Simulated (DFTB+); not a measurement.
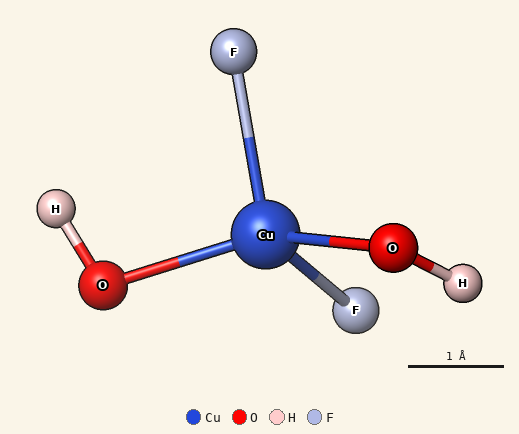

*The structure as given in the input (ball-and-stick view, seen at a tilt). Sticks mark near contacts.*

Bond lengths as drawn: Cu–F 1.97 Å, Cu–O 1.83 Å and H–O 0.96 Å.

# Geometry relaxation of CuH2O2F2 (charge −2) (part 1 of 2)

CuH2O2F2, charge −2, multiplicity 2, computed with GFN1-xTB, R-SCC, dispersion built in (DFTB+ 25.1).

The geometry comes from this level: GFN2-xTB.

The input (dftb_in.hsd):
```
Geometry = xyzFormat {
  <<< "input.xyz"
}
Driver = GeometryOptimisation {
  Optimiser = Rational {}
  MaxSteps = 100
  Convergence = {
    GradElem = 0.001
  }
  AppendGeometries = Yes
}
Hamiltonian = xTB {
  Method = "GFN1-xTB"
  Charge = -2
  Filling = Fermi {
    Temperature [Kelvin] = 300
  }
  SpinPolarisation = Colinear {
    UnpairedElectrons = 1
  }
  SpinConstants = {
    ShellResolvedSpin = No
    Cu = 0.0
    O = 0.0
    H = 0.0
    F = 0.0
  }
}
Analysis = {
  PrintForces = Yes
}
Options = {
  WriteResultsTag = Yes
}
InputVersion = 25.1
```

File input.xyz:
```
7

Cu     0.011110    -0.003780     0.054920
O      1.815680     0.154680     0.331050
H      2.210940    -0.533100    -0.212770
F     -0.435930     1.759980    -0.699760
O     -1.565810    -0.285300     0.945050
H     -2.112810     0.475300     0.728440
F      0.076830    -1.567790    -1.146930
```

Run as:
```bash
dftb+ > output.log
```

What the program printed:
```
|  DFTB+ development version (commit: a23bfb2)

Reading input file 'dftb_in.hsd'
Parser version: 14

--------------------------------------------------------------------------------

Processed input in HSD format written to 'dftb_pin.hsd'

Starting initialization...
--------------------------------------------------------------------------------
WARNING!
-> Dipole printed for a charged system : origin dependent quantity
OpenMP threads:              1
Chosen random seed:          247962709
Current stacksize:           unlimited
Mode:                        Geometry optimisation relaxation
Self consistent charges:     Yes
SCC-tolerance:                 0.100000E-04
Max. scc iterations:                    100
Shell resolved Hubbard:      Yes
Spin polarisation:           Yes
Nr. of up electrons:            21.000000
Nr. of down electrons:          20.000000
Periodic boundaries:         No
Electronic solver:           Relatively robust
Mixer:                       Broyden mixer
Mixing parameter:                  0.200000
Nr. of chrg. vec. in memory:            100
Max. SCC-cycles:                        100
Max. nr. of geometry steps:             100
tblite library version:      0.3.0
-> parametrization:          GFN1-xTB
-> repulsion:                Yes
-> dispersion:               Yes
-> halogen bonding:          Yes
-> electrostatics:           Yes
   -> isotropic:             Yes
   -> anisotropic:           No
   -> third-order:           Yes
Electronic temperature:              0.950045E-03 H      0.258520E-01 eV
Initial charges:             Set automatically (system chrg:  -0.200E+01)
Included shells:            Cu:  d, s, p
                             O:  s, p
                             H:  s, s2
                             F:  s, p
Spin coupling constants:     Cu  1(d)-1(d):   0.000000E+00
                             Cu  1(d)-2(s):   0.000000E+00
                             Cu  1(d)-3(p):   0.000000E+00
                             Cu  2(s)-1(d):   0.000000E+00
                             Cu  2(s)-2(s):   0.000000E+00
                             Cu  2(s)-3(p):   0.000000E+00
                             Cu  3(p)-1(d):   0.000000E+00
                             Cu  3(p)-2(s):   0.000000E+00
                             Cu  3(p)-3(p):   0.000000E+00
                             O   1(s)-1(s):   0.000000E+00
                             O   1(s)-2(p):   0.000000E+00
                             O   2(p)-1(s):   0.000000E+00
                             O   2(p)-2(p):   0.000000E+00
                             H   1(s)-1(s):   0.000000E+00
                             H   1(s)-2(s):   0.000000E+00
                             H   2(s)-1(s):   0.000000E+00
                             H   2(s)-2(s):   0.000000E+00
                             F   1(s)-1(s):   0.000000E+00
                             F   1(s)-2(p):   0.000000E+00
                             F   2(p)-1(s):   0.000000E+00
                             F   2(p)-2(p):   0.000000E+00
Extra options:
                             Mulliken analysis
                             Force calculation
Force type                   original

--------------------------------------------------------------------------------

***  Geometry step: 0

 iSCC Total electronic   Diff electronic      SCC error
    1   -0.25528283E+02    0.00000000E+00    0.95471169E+00
    2   -0.25460828E+02   -0.25528283E+02    0.65749451E+00
    3   -0.25592620E+02    0.67454417E-01    0.26838482E+00
    4   -0.25619603E+02   -0.13179168E+00    0.40413612E-01
    5   -0.25620416E+02   -0.26982975E-01    0.49143156E-01
    6   -0.25620658E+02   -0.81284299E-03    0.72142079E-02
    7   -0.25620492E+02   -0.24211306E-03    0.22743009E-01
    8   -0.25620679E+02    0.16541858E-03    0.95037431E-03
    9   -0.25620679E+02   -0.18661544E-03    0.26455611E-03
   10   -0.25620679E+02   -0.48093505E-06    0.38827828E-04
   11   -0.25620679E+02   -0.31478631E-07    0.31921469E-04
   12   -0.25620679E+02   -0.10748380E-09    0.16750384E-04
   13   -0.25620679E+02   -0.11035439E-09    0.35105355E-06

Total Energy:                      -25.5811307838 H         -696.0980 eV
Extrapolated to 0K:                -25.5811308811 H         -696.0980 eV
Total Mermin free energy:          -25.5811309784 H         -696.0980 eV
Force related energy:              -25.5811309784 H         -696.0980 eV

total energy  -2.5581131E+01 H       energy change -2.5581131E+01 H
gradient norm  6.8530062E-02 H/a0    max. gradient  4.2981562E-02 H/a0
step length    0.0000000E+00 a0      max. step      0.0000000E+00 a0

--------------------------------------------------------------------------------

***  Geometry step: 1

 iSCC Total electronic   Diff electronic      SCC error
    1   -0.25627206E+02    0.00000000E+00    0.52293868E-02
    2   -0.25627216E+02   -0.65266091E-02    0.30423035E-02
    3   -0.25627221E+02   -0.10193510E-04    0.11033859E-02
    4   -0.25627221E+02   -0.48655967E-05    0.18260708E-03
    5   -0.25627221E+02   -0.96414460E-07    0.67795715E-04
    6   -0.25627221E+02   -0.41560959E-08    0.17745514E-04
    7   -0.25627221E+02   -0.15223875E-08    0.92596344E-06

Total Energy:                      -25.5852682360 H         -696.2106 eV
Extrapolated to 0K:                -25.5852684058 H         -696.2106 eV
Total Mermin free energy:          -25.5852685756 H         -696.2106 eV
Force related energy:              -25.5852685756 H         -696.2106 eV

total energy  -2.5585269E+01 H       energy change -4.1375972E-03 H
gradient norm  5.5392138E-02 H/a0    max. gradient  3.2248159E-02 H/a0
step length    6.8211207E-02 a0      max. step      4.2781578E-02 a0

--------------------------------------------------------------------------------

***  Geometry step: 2

 iSCC Total electronic   Diff electronic      SCC error
    1   -0.25635250E+02    0.00000000E+00    0.10991068E-01
    2   -0.25635323E+02   -0.80285798E-02    0.77857945E-02
    3   -0.25635353E+02   -0.73209172E-04    0.38101144E-02
    4   -0.25635353E+02   -0.29859984E-04    0.79114348E-03
    5   -0.25635353E+02   -0.43861455E-06    0.35173551E-03
    6   -0.25635353E+02   -0.59850869E-07    0.20692109E-04
    7   -0.25635353E+02   -0.23868768E-07    0.11474101E-04
    8   -0.25635353E+02   -0.10301093E-09    0.21591800E-05

Total Energy:                      -25.5956908964 H         -696.4942 eV
Extrapolated to 0K:                -25.5956924500 H         -696.4942 eV
Total Mermin free energy:          -25.5956940037 H         -696.4943 eV
Force related energy:              -25.5956940037 H         -696.4943 eV

total energy  -2.5595694E+01 H       energy change -1.0425428E-02 H
gradient norm  2.1846027E-02 H/a0    max. gradient  9.2871474E-03 H/a0
step length    2.8838962E-01 a0      max. step      1.7212060E-01 a0

--------------------------------------------------------------------------------

***  Geometry step: 3

 iSCC Total electronic   Diff electronic      SCC error
    1   -0.25633642E+02    0.00000000E+00    0.56037291E-02
    2   -0.25633653E+02    0.17114736E-02    0.40535339E-02
    3   -0.25633656E+02   -0.10793718E-04    0.24336249E-02
    4   -0.25633657E+02   -0.36258443E-05    0.18599374E-03
    5   -0.25633657E+02   -0.36015563E-06    0.88056145E-04
    6   -0.25633657E+02   -0.85505860E-08    0.14693021E-04
    7   -0.25633657E+02   -0.75656352E-08    0.81742998E-06

Total Energy:                      -25.5975101827 H         -696.5437 eV
Extrapolated to 0K:                -25.5975142419 H         -696.5438 eV
Total Mermin free energy:          -25.5975183011 H         -696.5439 eV
Force related energy:              -25.5975183011 H         -696.5439 eV

total energy  -2.5597518E+01 H       energy change -1.8242974E-03 H
gradient norm  8.8814958E-03 H/a0    max. gradient  3.4703598E-03 H/a0
step length    1.5263747E-01 a0      max. step      8.8512577E-02 a0

--------------------------------------------------------------------------------

***  Geometry step: 4

 iSCC Total electronic   Diff electronic      SCC error
    1   -0.25633737E+02    0.00000000E+00    0.17916435E-02
    2   -0.25633739E+02   -0.80466070E-04    0.12701316E-02
    3   -0.25633740E+02   -0.17450160E-05    0.55319717E-03
    4   -0.25633740E+02   -0.61144660E-06    0.72395626E-04
    5   -0.25633740E+02    0.58242726E-08    0.15562333E-04
    6   -0.25633740E+02   -0.51250737E-08    0.16397306E-05

Total Energy:                      -25.5976863069 H         -696.5485 eV
Extrapolated to 0K:                -25.5976915810 H         -696.5486 eV
Total Mermin free energy:          -25.5976968551 H         -696.5488 eV
Force related energy:              -25.5976968551 H         -696.5488 eV

total energy  -2.5597697E+01 H       energy change -1.7855407E-04 H
gradient norm  7.8282155E-03 H/a0    max. gradient  3.5051227E-03 H/a0
step length    4.7464717E-02 a0      max. step      2.7341955E-02 a0

--------------------------------------------------------------------------------

***  Geometry step: 5

 iSCC Total electronic   Diff electronic      SCC error
    1   -0.25634235E+02    0.00000000E+00    0.10325195E-02
    2   -0.25634236E+02   -0.49579048E-03    0.61606429E-03
    3   -0.25634236E+02   -0.61625699E-06    0.25875071E-03
    4   -0.25634236E+02   -0.21377413E-06    0.37462317E-04
    5   -0.25634236E+02    0.37250452E-08    0.70062803E-05

Total Energy:                      -25.5977811424 H         -696.5511 eV
Extrapolated to 0K:                -25.5977871422 H         -696.5512 eV
Total Mermin free energy:          -25.5977931419 H         -696.5514 eV
Force related energy:              -25.5977931419 H         -696.5514 eV

total energy  -2.5597793E+01 H       energy change -9.6286737E-05 H
gradient norm  7.5285141E-03 H/a0    max. gradient  3.3558746E-03 H/a0
step length    2.7431959E-02 a0      max. step      1.3279601E-02 a0

--------------------------------------------------------------------------------

***  Geometry step: 6

 iSCC Total electronic   Diff electronic      SCC error
    1   -0.25635203E+02    0.00000000E+00    0.16917416E-02
    2   -0.25635205E+02   -0.96729615E-03    0.87248924E-03
    3   -0.25635205E+02   -0.11089805E-05    0.36100644E-03
    4   -0.25635205E+02   -0.37579420E-06    0.53002684E-04
    5   -0.25635205E+02    0.32458018E-08    0.13590148E-04
    6   -0.25635205E+02   -0.43005706E-08    0.28816503E-05
```

Time and hardware: the DFTB+ run behind this (7 atoms in its input) took 0.24 s of wall time on one thread of Intel Xeon Platinum 8488C (Sapphire Rapids). The host was shared with other jobs.
